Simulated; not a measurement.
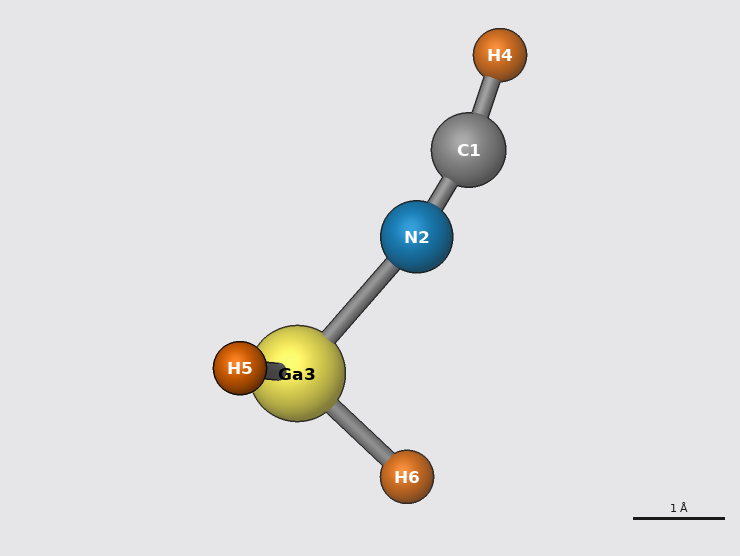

Source: calculation with the program.

Charge 0, doublet. Geometry: atoms displaced at random (about 0.05 Å) from a stationary point of GFN2-xTB.

**How are the neighbours of atom 2 arranged?**

N2 has 2 neighbours (C1 at 1.13, Ga3 at 2.03 Å); the arrangement is bent.

**How are the neighbours of atom 3 arranged?**

Ga3 has 3 neighbours (N2 at 2.03, H5 at 1.59, H6 at 1.66 Å); the arrangement is trigonal pyramidal.

Time and hardware: the CCSD(T)/def2-TZVPP run behind this (6 atoms in its input) needed 6.4 min of wall time on 4 threads (processor not recorded). The program was a development build.
